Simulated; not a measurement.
# Geometry relaxation, with input and output: SiH3Cl2

SiH3Cl2, multiplicity 2, computed with UHF/def2-SVP.

The input holds or restrains some coordinates. It belongs to a series of runs on one base structure; here: pulled along the bonds that form and break, towards end B.

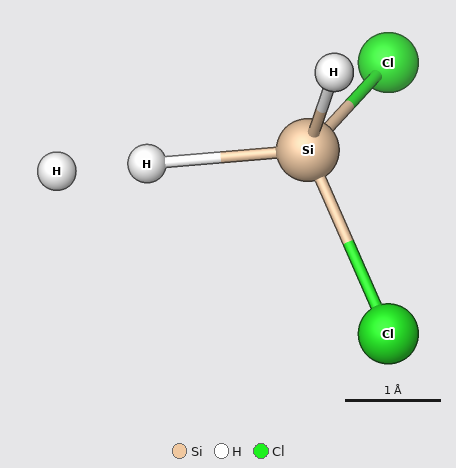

Figure 1. The structure as given in the input (ball-and-stick view, seen at an oblique angle).

**Key numbers**

| quantity | value |
| --- | --- |
| outcome | converged under the restraints of the input |
| total energy | −32907.0962 eV |
| mean-field energy | −32907.0962 eV |
| ⟨S²⟩ | 0.754 |
| largest force (length of the vector) at the end, held atoms and coordinates included | 1.600 eV/Å |
| hardware | 1 thread of Arm Neoverse V2, 24 GiB of memory available, shared host |
| wall time | 6.8 s |
| peak memory | 0.14 GiB |

**Input**
```yaml
crystal:
  periodic: [false, false, false]
  atoms:
    - { symbol: Si, position_ang: [0.0, 0.0, 0.0] }
    - { symbol: H, position_ang: [0.0, 0.0, 1.71] }
    - { symbol: H, position_ang: [1.3768, 0.0, -0.4862] }
    - { symbol: Cl, position_ang: [-1.0032, 1.7381, -0.7093] }
    - { symbol: Cl, position_ang: [-1.0032, -1.7381, -0.7093] }
    - { symbol: H, position_ang: [0.0, 0.0, 2.67] }
magnetization:
  spin_polarized: true
  initial_magnetization: 1
basis:
  gaussian: { orbitals: def2-SVP }
hamiltonian:
  xc: hf
relax:
  f_tol: 0.15
  max_steps: 25
  restrain:
    - { distance: [1, 5], at: 0.66, k: 30.0 }
    - { distance: [0, 1], at: 2.66, k: 30.0 }
```

Launched with:
```bash
dft run input.yaml --threads 1 --pin off --max-ram 2048MiB --backend cpu --events-out ev --progress --plain --runs-dir out
```

**Output**
```
The last accepted step is kept in [file] (removed where the run ends without a failure and the disk answers)
Engine: dft, aarch64-unknown-linux-gnu
Functional definition: HF
  exchange = exact_x
  correlation = 0
682 factors; integrals over basis functions are off by at most 4.9e-4 eV
mean field evaluation 1: about -32904.6744 eV, gradient 1.3e1 eV
mean field evaluation 2: about -32904.6755 eV, gradient 1.3e1 eV
mean field evaluation 4: about -32906.1839 eV, gradient 2.0e0 eV
mean field evaluation 8: about -32906.2720 eV, gradient 1.1e-1 eV
mean field -32906.27239201 eV, -1209.2832057337 hartree, gradient 2.3e-5 eV, S^2 0.781492; 0 other end points of the search recorded, 0 dependent functions left out
the calculation of the forces begins
reference -32906.27239201 eV, -1209.2832057337 hartree; 26, 25 occupied and 43, 44 virtual orbitals, 682 factors
relax step   1: F+E_penalty+E_count = -32906.27239201 eV  Δ(F+E_penalty+E_count) = +0.000e0 eV  max|allowed force component| = 1.252e0 eV/Å  E_restraint = 14.88750000 eV  max|allowed force component, restraints' pulls added| = 3.794e1 eV/Å  Δτ_max = 0.0000 Å  (32 SCF iters, accepted)
  distance H 1 - H 5 = 0.9600 Å
  distance Si 0 - H 1 = 1.7100 Å
these checks for a lower state are left out or cut short: starts, cluster_reference, orbital_swaps, neighbouring_geometries, increment
682 factors; integrals over basis functions are off by at most 3.0e-4 eV
mean field evaluation 16: about -32906.5747 eV, gradient 2.1e-2 eV
mean field -32906.57606771 eV, -1209.2943656099 hartree, gradient 3.9e-5 eV, S^2 0.760525; 0 other end points of the search recorded, 0 dependent functions left out
the calculation of the forces begins
reference -32906.57606771 eV, -1209.2943656099 hartree; 26, 25 occupied and 43, 44 virtual orbitals, 682 factors
relax step   2: F+E_penalty+E_count = -32906.57606771 eV  Δ(F+E_penalty+E_count) = -3.037e-1 eV  max|allowed force component| = 1.030e0 eV/Å  E_restraint = 5.42912259 eV  max|allowed force component, restraints' pulls added| = 2.105e1 eV/Å  Δτ_max = 0.1911 Å  (30 SCF iters, accepted)
  distance H 1 - H 5 = 0.7573 Å
  distance Si 0 - H 1 = 2.0663 Å
these checks for a lower state are left out or cut short: starts, cluster_reference, orbital_swaps, neighbouring_geometries, increment
682 factors; integrals over basis functions are off by at most 1.5e-4 eV
mean field -32906.24212685 eV, -1209.2820935099 hartree, gradient 2.6e-5 eV, S^2 0.754576; 0 other end points of the search recorded, 0 dependent functions left out
the calculation of the forces begins
reference -32906.24212685 eV, -1209.2820935099 hartree; 26, 25 occupied and 43, 44 virtual orbitals, 682 factors
relax step   3: F+E_penalty+E_count = -32906.24212685 eV  Δ(F+E_penalty+E_count) = +3.339e-1 eV  max|allowed force component| = 6.680e0 eV/Å  E_restraint = 0.72514683 eV  max|allowed force component, restraints' pulls added| = 7.441e0 eV/Å  Δτ_max = 0.1945 Å  (32 SCF iters, accepted)
  distance H 1 - H 5 = 0.6346 Å
  distance Si 0 - H 1 = 2.4416 Å
these checks for a lower state are left out or cut short: starts, cluster_reference, orbital_swaps, neighbouring_geometries, increment
682 factors; integrals over basis functions are off by at most 1.6e-4 eV
mean field evaluation 32: about -32906.7575 eV, gradient 4.4e-5 eV
mean field -32906.75745898 eV, -1209.3010316163 hartree, gradient 4.4e-5 eV, S^2 0.754211; 0 other end points of the search recorded, 0 dependent functions left out
the calculation of the forces begins
reference -32906.75745898 eV, -1209.3010316163 hartree; 26, 25 occupied and 43, 44 virtual orbitals, 682 factors
relax step   4: F+E_penalty+E_count = -32906.75745898 eV  Δ(F+E_penalty+E_count) = -5.153e-1 eV  max|allowed force component| = 1.717e0 eV/Å  E_restraint = 0.08892786 eV  max|allowed force component, restraints' pulls added| = 2.015e0 eV/Å  Δτ_max = 0.1943 Å  (28 SCF iters, accepted)
  distance H 1 - H 5 = 0.7128 Å
  distance Si 0 - H 1 = 2.6039 Å
these checks for a lower state are left out or cut short: starts, cluster_reference, orbital_swaps, neighbouring_geometries, increment
682 factors; integrals over basis functions are off by at most 1.7e-4 eV
mean field -32907.05800232 eV, -1209.3120763804 hartree, gradient 2.9e-5 eV, S^2 0.754535; 0 other end points of the search recorded, 0 dependent functions left out
the calculation of the forces begins
reference -32907.05800232 eV, -1209.3120763804 hartree; 26, 25 occupied and 43, 44 virtual orbitals, 682 factors
relax step   5: F+E_penalty+E_count = -32907.05800232 eV  Δ(F+E_penalty+E_count) = -3.005e-1 eV  max|allowed force component| = 2.095e0 eV/Å  E_restraint = 0.02854008 eV  max|allowed force component, restraints' pulls added| = 8.025e-1 eV/Å  Δτ_max = 0.1949 Å  (31 SCF iters, accepted)
  distance H 1 - H 5 = 0.7031 Å
  distance Si 0 - H 1 = 2.6534 Å
these checks for a lower state are left out or cut short: starts, cluster_reference, orbital_swaps, neighbouring_geometries, increment
682 factors; integrals over basis functions are off by at most 1.6e-4 eV
mean field -32907.09623998 eV, -1209.3134815884 hartree, gradient 2.4e-5 eV, S^2 0.754465; 0 other end points of the search recorded, 0 dependent functions left out
the calculation of the forces begins
reference -32907.09623998 eV, -1209.3134815884 hartree; 26, 25 occupied and 43, 44 virtual orbitals, 682 factors
relax step   6: F+E_penalty+E_count = -32907.09623998 eV  Δ(F+E_penalty+E_count) = -3.824e-2 eV  max|allowed force component| = 1.599e0 eV/Å  E_restraint = 0.04410815 eV  max|allowed force component, restraints' pulls added| = 6.242e-2 eV/Å  Δτ_max = 0.0359 Å  (26 SCF iters, accepted)
  distance H 1 - H 5 = 0.7130 Å
  distance Si 0 - H 1 = 2.6716 Å
```

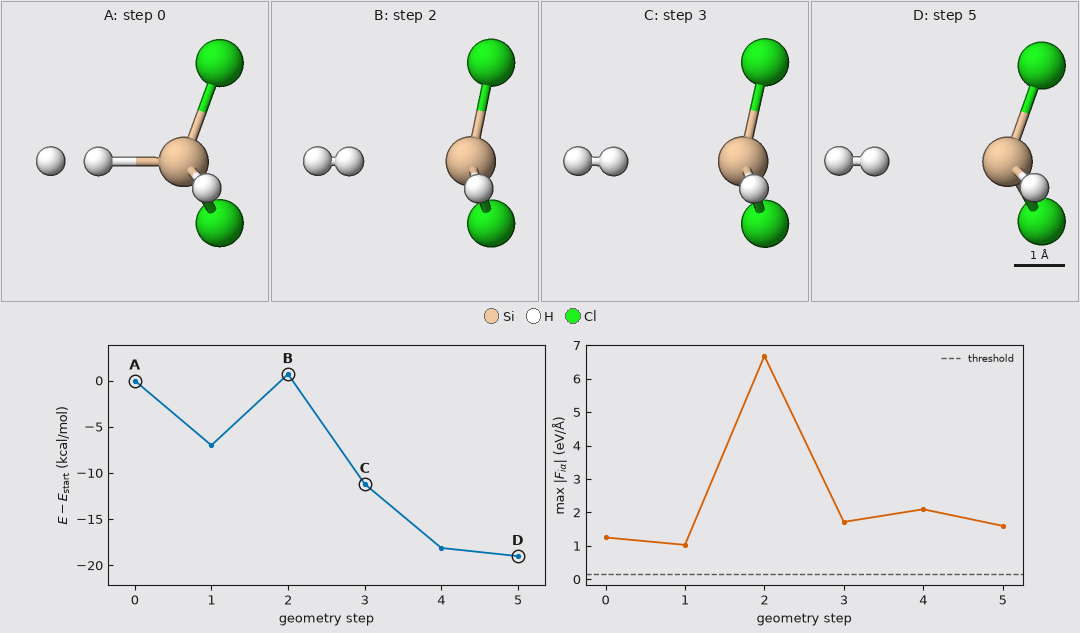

Figure 2. Frames of the restrained relaxation (ball-and-stick view, seen at an oblique angle) above the curves, on which the letters mark them (the first geometry is step 0 here and step 1 in the log).

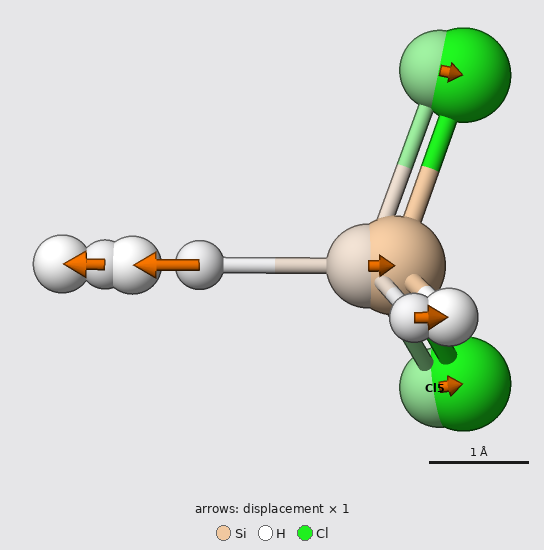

Figure 3. Start (faint) and end (solid) with the displacements as orange arrows, at true length (ball-and-stick view, seen at an oblique angle). The two geometries are laid on each other by the best rigid fit. The atom that moves furthest after the best rigid fit is H2 (0.68 Å). By element the largest moves are H 0.68 Å, Si 0.28 Å, Cl 0.25 Å. Among the contacts that change: Si1–H2 1.710 → 2.672 Å, H2–H6 0.960 → 0.713 Å, Si1–Cl4 2.128 → 2.065 Å, Si1–H3 1.460 → 1.478 Å. New bonds form: H2–H6 (0.96 → 0.71 Å). Over 5 geometry steps the energy falls by 19.0 kcal/mol. Largest force component: 1.3 eV/Å at the start, 1.6 eV/Å at the end. (Atoms are counted from 1 in the order of the input.)

```
682 factors; integrals over basis functions are off by at most 1.6e-4 eV
mean field -32907.09623998 eV, -1209.3134815884 hartree, gradient 2.4e-5 eV, S^2 0.754465; 1 other end points of the search recorded, 0 dependent functions left out
the calculation of the forces begins
reference -32907.09623998 eV, -1209.3134815884 hartree; 26, 25 occupied and 43, 44 virtual orbitals, 682 factors
Total energy: -32907.09623998 eV, -1209.3134815884 hartree
Atom 0 at    -0.013653    -0.000000    -0.279574 Å, force     0.058933     0.000000    -0.403880 eV/Å
Atom 1 at     0.013114     0.000000     2.391905 Å, force     0.047133    -0.000000    -1.224256 eV/Å
Atom 2 at     1.354136     0.000000    -0.838942 Å, force    -0.030431    -0.000000     0.036118 eV/Å
Atom 3 at    -0.987516     1.692458    -0.951373 Å, force    -0.017906     0.023432    -0.003501 eV/Å
Atom 4 at    -0.987516    -1.692458    -0.951373 Å, force    -0.017906    -0.023432    -0.003501 eV/Å
Atom 5 at    -0.008165    -0.000000     3.104556 Å, force    -0.039823     0.000000     1.599020 eV/Å
Dipole moment:     0.274872    -0.000000     0.216892 e Å
```

**Trajectory as extended XYZ (Å, eV, eV/Å), 6 frames, from step=1 to step=6**
```
6
Properties=species:S:1:pos:R:3:forces:R:3 step=1 energy=-32906.27239
Si    0.0000    0.0000    0.0000   -1.2516   0.0000  -0.9008
H     0.0000    0.0000    1.7100   -0.1024   0.0000   0.4405
H     1.3768    0.0000   -0.4862    0.1544   0.0000  -0.1952
Cl   -1.0032    1.7381   -0.7093    0.5867  -0.9770   0.3708
Cl   -1.0032   -1.7381   -0.7093    0.5867   0.9770   0.3708
H     0.0000    0.0000    2.6700    0.0262   0.0000  -0.0861
6
Properties=species:S:1:pos:R:3:forces:R:3 step=2 energy=-32906.57607
Si   -0.0110    0.0000   -0.1652   -1.0304   0.0000   0.2991
H    -0.0015    0.0000    1.9011   -0.0083   0.0000   0.3213
H     1.3873    0.0000   -0.4948    0.6515   0.0000  -0.7487
Cl   -1.0025    1.7371   -0.7122    0.1807  -0.2301  -0.3418
Cl   -1.0025   -1.7371   -0.7122    0.1807   0.2301  -0.3418
H     0.0005    0.0000    2.6584    0.0258   0.0000   0.8117
6
Properties=species:S:1:pos:R:3:forces:R:3 step=3 energy=-32906.24213
Si   -0.0307    0.0000   -0.3459   -0.0488   0.0000   1.9032
H     0.0055    0.0000    2.0955    0.0578   0.0000  -5.9548
H     1.4068    0.0000   -0.5267    0.3423   0.0000  -1.0187
Cl   -1.0058    1.7460   -0.7389   -0.1583   0.3041  -0.8046
Cl   -1.0058   -1.7460   -0.7389   -0.1583  -0.3041  -0.8046
H     0.0004    0.0000    2.7301   -0.0346   0.0000   6.6795
6
Properties=species:S:1:pos:R:3:forces:R:3 step=4 energy=-32906.75746
Si   -0.0328    0.0000   -0.3919    0.0293   0.0000   1.7169
H     0.0109    0.0000    2.2117    0.0251   0.0000  -1.2500
H     1.4124    0.0000   -0.6320   -0.0111   0.0000  -0.8569
Cl   -1.0101    1.7539   -0.8185   -0.0168   0.0106  -0.6583
Cl   -1.0101   -1.7539   -0.8185   -0.0168  -0.0106  -0.6583
H     0.0003    0.0000    2.9244   -0.0097   0.0000   1.7067
6
Properties=species:S:1:pos:R:3:forces:R:3 step=5 energy=-32907.05800
Si   -0.0246    0.0000   -0.2857    0.4021   0.0000  -0.4173
H     0.0137    0.0000    2.3675    0.0825   0.0000  -1.7002
H     1.3781    0.0000   -0.8238   -0.5023   0.0000   0.1059
Cl   -0.9910    1.7180   -0.9264    0.0456  -0.1788  -0.0417
Cl   -0.9910   -1.7180   -0.9264    0.0456   0.1788  -0.0417
H    -0.0148    0.0000    3.0700   -0.0734   0.0000   2.0951
6
Properties=species:S:1:pos:R:3:forces:R:3 step=6 energy=-32907.09624
Si   -0.0137    0.0000   -0.2796    0.0589   0.0000  -0.4039
H     0.0131    0.0000    2.3919    0.0471   0.0000  -1.2243
H     1.3541    0.0000   -0.8389   -0.0304   0.0000   0.0361
Cl   -0.9875    1.6925   -0.9514   -0.0179   0.0234  -0.0035
Cl   -0.9875   -1.6925   -0.9514   -0.0179  -0.0234  -0.0035
H    -0.0082    0.0000    3.1046   -0.0398   0.0000   1.5990
```
